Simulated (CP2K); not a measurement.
**A workflow on CH4OSSi (SMILES CS[Si]O)**

Wanted: a structure relaxation (AM1), then a short trajectory (AM1) of CH4OSSi. 

The results are computed with CP2K 2026.2.

3 further runs of the same task are left out: 3 set aside as unsound or not needed.

## 1. The molecule

CH4OSSi has 8 atoms, charge 0, and is taken as a singlet. As SMILES, `CS[Si]O`. The coordinates come from a PBE0-D4/def2-TZVP relaxation. This is a higher conformer, about 8 kJ/mol above the lowest found by a separate search. The run starts from this shape.

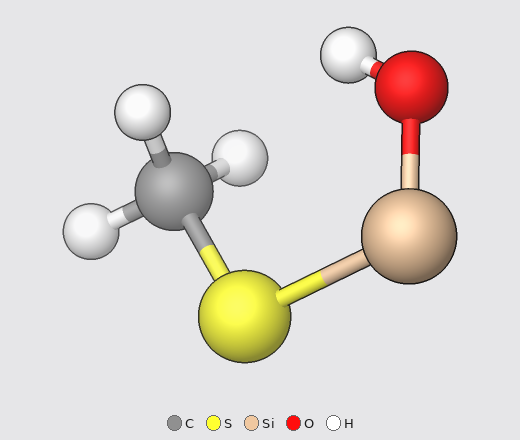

Viewed from a chosen angle; carbon grey, sulfur yellow, silicon light orange, oxygen red, hydrogen white.

## 2. A structure relaxation at AM1 (run 1)

Contents of run.inp:

```
&GLOBAL
 PROJECT_NAME run
 RUN_TYPE GEO_OPT
 PRINT_LEVEL LOW
&END GLOBAL
&FORCE_EVAL
 METHOD Quickstep
 &DFT
  CHARGE 0
  MULTIPLICITY 1
  ! Quickstep
  &QS
   METHOD AM1
   EPS_DEFAULT 1.0E-10
   &SE
    &COULOMB
     CUTOFF [angstrom] 50
     RC_RANGE [angstrom] 0
    &END COULOMB
    &EXCHANGE
     CUTOFF [angstrom] 50
     RC_RANGE [angstrom] 0
    &END EXCHANGE
   &END SE
  &END QS
  ! no periodic images
  &POISSON
   PERIODIC NONE
   POISSON_SOLVER ANALYTIC
  &END POISSON
  &SCF
   SCF_GUESS ATOMIC
   EPS_SCF 1.0E-06
   MAX_SCF 80
   ADDED_MOS 2
   &DIAGONALIZATION
    ALGORITHM STANDARD
   &END DIAGONALIZATION
   &MIXING
    METHOD DIRECT_P_MIXING
    ALPHA 0.4
   &END MIXING
  &END SCF
  &PRINT
   &MOMENTS
    PERIODIC F
    REFERENCE COM
    MAX_MOMENT 1
   &END MOMENTS
   &MULLIKEN OFF
   &END MULLIKEN
   &HIRSHFELD OFF
   &END HIRSHFELD
  &END PRINT
 &END DFT
 ! structure
 &SUBSYS
  &CELL
   ABC [angstrom] 18.9 19 18.9
   PERIODIC NONE
  &END CELL
  &COORD
   C     10.231750    10.180300     8.776700
   S      9.310450     8.797400     8.051400
   Si     8.010750     8.020300     9.591900
   O      8.328550     8.980100    10.897000
   H     10.849650     9.848000     9.612300
   H     10.889250    10.574700     8.003000
   H      9.559850    10.979700     9.093100
   H      8.970650     9.694300    10.855500
  &END COORD
 &END SUBSYS
&END FORCE_EVAL
&MOTION
 &GEO_OPT
  OPTIMIZER BFGS
  MAX_ITER 100
  MAX_FORCE 4.5E-04
  RMS_FORCE 3.0E-04
 &END GEO_OPT
 &PRINT
  &TRAJECTORY
   &EACH
    GEO_OPT 1
   &END EACH
  &END TRAJECTORY
  &FORCES ON
   &EACH
    GEO_OPT 1
   &END EACH
  &END FORCES
  &RESTART OFF
  &END RESTART
  &RESTART_HISTORY OFF
  &END RESTART_HISTORY
 &END PRINT
&END MOTION
```

The run is started by

```console
$ OMP_NUM_THREADS=1 cp2k.psmp -i run.inp > run.out 2>&1
```

Output:

```text
CP2K| version string:                                       CP2K version 2026.2
[...]
 GLOBAL| Method name                                                        CP2K
[...]
 GLOBAL| Run type                                                        GEO_OPT
[...]
                             - Atoms:                                          8
[...]
                             - Spherical basis functions:                     20
[...]
 Number of electrons:                                                         24
[...]
     1 P_Mix/Diag. 0.40E+00    0.0     0.63919979       -23.9802639130 -2.40E+01
[...]
  *** SCF run converged in    18 steps ***
[...]
 ENERGY| Total FORCE_EVAL ( QS ) energy [hartree]            -28.713250553335495
[...]
 OPT| Step number                                                              0
[...]
 OPT| Total energy [hartree]                                      -28.7132505533
[...]
 OPT| Step number                                                              8
[...]
 OPT| Total energy [hartree]                                      -28.7240092602
[...]
 OPT| Step number                                                              9
[...]
 OPT| Total energy [hartree]                                      -28.7240097534
[...]
 ***                    GEOMETRY OPTIMIZATION COMPLETED                      ***
[...]
     8 DIIS/Diag.  0.28E-06    0.0     0.00000073       -28.7240097534 -2.44E-12
  *** SCF run converged in     8 steps ***
  Core-core repulsion energy [eV]:                           1298.19210991955811
  Core Hamiltonian energy [eV]:                             -1279.59146149360413
  Two-electron integral energy [eV]:                        -1600.44140744917763
  Electronic energy [eV]:                                   -2079.81216521819306
  Total energy [eV]:                                         -781.62005529863495
  Atomic reference energy [eV]:                               779.84520736586603
  Heat of formation [kcal/mol]:                               -40.92896889076120
[...]
 SE_DIPOLE| Moment [Debye]         -0.70730261      -1.77380520      -2.11145559
 SE_DIPOLE| Derivative [a.u.]       0.00000000       0.00000000       0.00000000
 ENERGY| Total FORCE_EVAL ( QS ) energy [hartree]            -28.724009753377974
[...]
```

Run time: 1.1 s. Hardware: 1 thread of Intel Xeon Platinum 8375C at 2.90GHz (Ice Lake), shared host; peak memory 0.19 GiB.

The path in brief:

```
step  energy from the first frame kept (eV)  largest force (eV/Å)
   1                                 0.0000                1.2131
   2                                -0.0535                0.2921
   3                                -0.0590                0.1405
   4                                -0.0624                0.0677
   5                                -0.0632                0.0778
   6                                -0.0641                0.0498
   7                                -0.0642                0.0283
   8                                -0.0643                0.0073
   9                                -0.0643                0.0118
  10                                -0.0643                0.0118
```

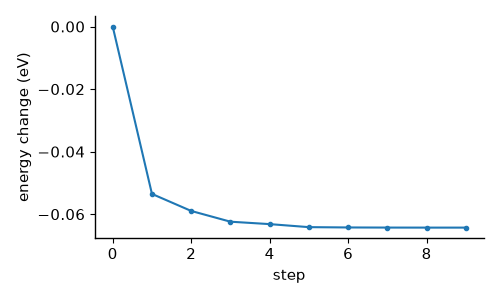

Energy along the run.

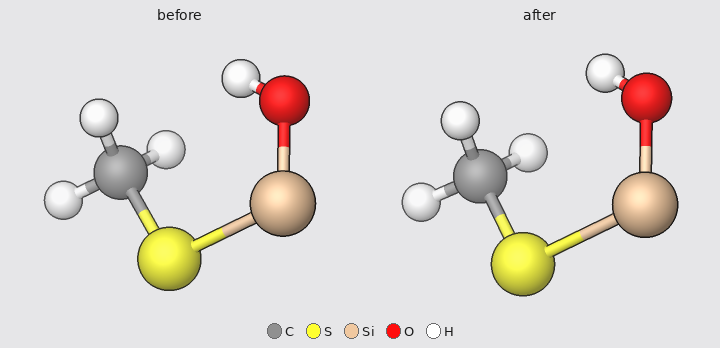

Before and after, at one scale.

After the run. Bond lengths: C1–S2 1.763 Å, S2–Si3 2.323 Å, Si3–O4 1.715 Å, C1–H5 1.112 Å, C1–H6 1.114 Å, C1–H7 1.112 Å, O4–H8 0.948 Å. Angles: C1–S2–Si3 104.0°, S2–Si3–O4 103.7°, S2–C1–H5 111.5°, S2–C1–H6 106.4°, S2–C1–H7 111.5°, Si3–O4–H8 124.9°, H5–C1–H6 108.9°, H5–C1–H7 109.5°, H6–C1–H7 108.9°.

## 3. A short trajectory at AM1 (NVE dynamics) (run 2)

Contents of run.py:

```python
import numpy as np
from ase import Atoms
from ase.calculators.cp2k import CP2K
from ase import units
from ase.md.verlet import VelocityVerlet
from ase.md.velocitydistribution import MaxwellBoltzmannDistribution, Stationary, ZeroRotation

atoms = Atoms(['C', 'S', 'Si', 'O', 'H', 'H', 'H', 'H'],
              positions=[(10.233561, 10.165317, 8.739486),
                         (9.385450, 8.836716, 7.950409),
                         (7.987108, 7.999441, 9.605483),
                         (8.318798, 8.998251, 10.960153),
                         (10.835284, 9.809276, 9.604246),
                         (10.920190, 10.597377, 7.975338),
                         (9.528530, 10.955747, 9.078300),
                         (8.942169, 9.712747, 10.967168)])
atoms.set_cell([18.9, 19.0, 19.0])
atoms.center()
cp2k_input = """
&FORCE_EVAL
 METHOD QUICKSTEP
 &DFT
  CHARGE 0
  MULTIPLICITY 1
  # Quickstep
  &QS
   METHOD AM1
   EPS_DEFAULT 1.0E-10
   &SE
    &COULOMB
     CUTOFF [angstrom] 50
     RC_RANGE [angstrom] 0
    &END COULOMB
    &EXCHANGE
     CUTOFF [angstrom] 50
     RC_RANGE [angstrom] 0
    &END EXCHANGE
   &END SE
  &END QS
  &POISSON
   PERIODIC NONE
   POISSON_SOLVER ANALYTIC
  &END POISSON
  &SCF
   SCF_GUESS ATOMIC
   EPS_SCF 1.0E-06
   MAX_SCF 80
   ADDED_MOS 2
   &DIAGONALIZATION
    ALGORITHM STANDARD
   &END DIAGONALIZATION
   &MIXING
    METHOD DIRECT_P_MIXING
    ALPHA 0.4
   &END MIXING
  &END SCF
  # extra output
  &PRINT
   &MOMENTS
    PERIODIC F
    REFERENCE COM
    MAX_MOMENT 1
   &END MOMENTS
   &MULLIKEN OFF
   &END MULLIKEN
   &HIRSHFELD OFF
   &END HIRSHFELD
  &END PRINT
 &END DFT
 # structure
 &SUBSYS
 &END SUBSYS
&END FORCE_EVAL
"""
calculator = CP2K(command="cp2k.psmp -s", label="molecule", inp=cp2k_input, basis_set=None, basis_set_file=None, potential_file=None, pseudo_potential=None, xc=None, cutoff=None, max_scf=None, charge=None, uks=False,
            force_eval_method=None, print_level="LOW", poisson_solver=None, stress_tensor=False)
atoms.calc = calculator
MaxwellBoltzmannDistribution(atoms, temperature_K=300, rng=np.random.default_rng(2038))
Stationary(atoms)
ZeroRotation(atoms)
dyn = VelocityVerlet(atoms, timestep=0.25 * units.fs, trajectory="md.traj")
def report():
    print(f"{dyn.nsteps:4d} {atoms.get_potential_energy():16.6f} {atoms.get_kinetic_energy():10.6f} {atoms.get_temperature():8.1f}")
dyn.attach(report)
print("step   Epot/eV   Ekin/eV   T/K")
dyn.run(80)
```

The run is started by

```console
$ OMP_NUM_THREADS=1 python run.py
```

Output (excerpt; [...] marks lines left out):

```text
run.py:78: DeprecationWarning: Use thermalize_momenta
  MaxwellBoltzmannDistribution(atoms, temperature_K=300, rng=np.random.default_rng(2038))
step   Epot/eV   Ekin/eV   T/K
   0      -781.620055   0.318261    307.8
   1      -781.618952   0.317165    306.7
   2      -781.615697   0.313924    303.6
   3      -781.610516   0.308765    298.6
   4      -781.603743   0.302017    292.1
   5      -781.595786   0.294089    284.4
   6      -781.587100   0.285432    276.0
   7      -781.578145   0.276504    267.4
   8      -781.569362   0.267745    258.9
   9      -781.561139   0.259542    251.0
  10      -781.553790   0.252207    243.9
  11      -781.547537   0.245962    237.9
  12      -781.542499   0.240924    233.0
  13      -781.538686   0.237105    229.3
  14      -781.536002   0.234409    226.7
  15      -781.534258   0.232648    225.0
  16      -781.533183   0.231552    223.9
  17      -781.532447   0.230793    223.2
  18      -781.531691   0.230014    222.4
  19      -781.530553   0.228856    221.3
  20      -781.528706   0.226992    219.5
  21      -781.525886   0.224160    216.8
  22      -781.521922   0.220193    212.9
  23      -781.516764   0.215040    208.0
  24      -781.510493   0.208781    201.9
  25      -781.503324   0.201634    195.0
  26      -781.495601   0.193938    187.5
[... 41 lines of this table left out ...]
  68      -781.531799   0.230083    222.5
  69      -781.525500   0.223813    216.4
  70      -781.518652   0.216996    209.8
  71      -781.511760   0.210137    203.2
  72      -781.505340   0.203748    197.0
  73      -781.499870   0.198302    191.8
  74      -781.495736   0.194183    187.8
  75      -781.493195   0.191649    185.3
  76      -781.492348   0.190798    184.5
  77      -781.493129   0.191564    185.3
  78      -781.495311   0.193723    187.3
  79      -781.498534   0.196918    190.4
  80      -781.502343   0.200695    194.1
```

molecule.out:

```text
CP2K| version string:                                       CP2K version 2026.2
 CP2K| Input file name                                              molecule.inp

[... 84 lines left out ...]
  Step     Update method      Time    Convergence         Total energy    Change
[... 74 lines left out ...]
 SE_DIPOLE| Dipole type                                             non-periodic
[... 60 lines left out ...]
  Step     Update method      Time    Convergence         Total energy    Change
[... 67 lines left out ...]
 SE_DIPOLE| Dipole type                                             non-periodic
[... 60 lines left out ...]
  Step     Update method      Time    Convergence         Total energy    Change
[... 67 lines left out ...]
 SE_DIPOLE| Dipole type                                             non-periodic
[... 60 lines left out ...]
  Step     Update method      Time    Convergence         Total energy    Change
[... 12 lines left out ...]
  *** SCF run converged in    10 steps ***

  Core-core repulsion energy [eV]:                           1299.18033484673037
  Core Hamiltonian energy [eV]:                             -1278.51706729064017
  Two-electron integral energy [eV]:                        -1604.44881251876905
  Electronic energy [eV]:                                   -2080.74147355002469

  Total energy [eV]:                                         -781.56113870329420

  Atomic reference energy [eV]:                               779.84520736586603
  Heat of formation [kcal/mol]:                               -39.57031981816790

 SE_DIPOLE| Dipole type                                             non-periodic
 SE_DIPOLE| Moment [a.u.]          -0.31911544      -0.76649136      -0.76727891
 SE_DIPOLE| Moment [Debye]         -0.81111047      -1.94822652      -1.95022828
 SE_DIPOLE| Derivative [a.u.]       0.00000000       0.00000000       0.00000000

 ENERGY| Total FORCE_EVAL ( QS ) energy [hartree]            -28.721844608244545

 Extrapolation method:
```

It took 3.9 s on 1 thread of Intel Xeon Platinum 8375C at 2.90GHz (Ice Lake), shared host; peak memory 0.18 GiB.

Step by step:

```
step  potential energy change (eV)  largest force (eV/Å)  temperature (K)
   0                        0.0000                0.0118              308
   4                        0.0163                0.6834              292
   8                        0.0507                1.1167              259
  12                        0.0776                1.2353              233
  16                        0.0869                1.0987              224
  20                        0.0913                0.9620              220
  24                        0.1096                1.1900              202
  28                        0.1397                1.5946              173
  32                        0.1559                1.7529              157
  36                        0.1404                1.4812              172
  40                        0.1105                1.0768              201
  44                        0.0963                1.0154              215
  48                        0.1037                0.9340              208
  52                        0.1134                1.1279              198
  56                        0.1073                1.1214              204
  60                        0.0878                0.8196              223
  64                        0.0760                0.6794              234
  68                        0.0883                0.7081              222
  72                        0.1147                1.1815              197
  76                        0.1277                1.3181              185
  80                        0.1177                1.0316              194
```

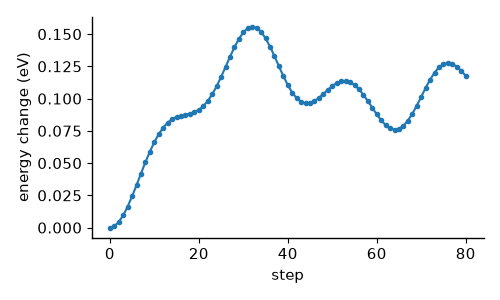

Energy along the run.

## 4. Outcome

```
                                      quantity           value
           run 1, AM1: total energy at the end    -28.72401 Eh
                     run 1, AM1: dipole moment          2.85 D
                 run 1, AM1: heat of formation  -40.9 kcal/mol
run 2, AM1: potential energy of the last frame    -28.71968 Eh
```

What this shows: The optimisation (run 1, AM1) took 9 steps. The run spans only 20 fs, so it is not equilibrated: the temperature averages 208 K over its second half, against 308 K at the start, as kinetic energy flows into the vibrations of a start near a minimum.
